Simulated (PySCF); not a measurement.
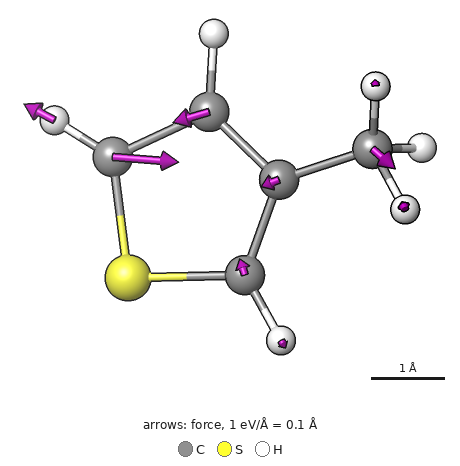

Starting geometry of C₅H₆S with the computed forces as purple arrows. Style: ball-and-stick. Shown at a tilt.

The start comes from MMFF94s. Its atoms were then displaced at random by about 0.03 Å.

Theory: PBE0-D3(BJ)/def2-SVP geometry optimisation, gas phase (PySCF). 

**Is this structure relaxed? If not, where do the atoms go?**

It isn't relaxed: the largest force vector, on a C atom, is 9.69 eV/Å. The final displacements have little in common with the starting forces (cosine between the two patterns 0.19). The largest move after the best rigid fit is that of an H atom, 0.45 Å. By element the largest moves are H 0.45 Å, S 0.13 Å, C 0.11 Å. Among the contacts that change: C–C 1.530 → 1.369 Å, C–H 0.985 → 1.089 Å, C–C 1.429 → 1.496 Å, C–H 1.165 → 1.099 Å. Among the angles between lasting bonds that change: S–C–H 128.6° → 120.3°, H–C–H 115.2° → 107.1°, C–C–H 117.1° → 111.2°. Among other motions, torsion angles change about C–C by about 25°. After 12 geometry steps the energy has fallen by 105.3 kJ/mol. The run took 34 s on 1 thread of AMD EPYC 9B45 (shared host).
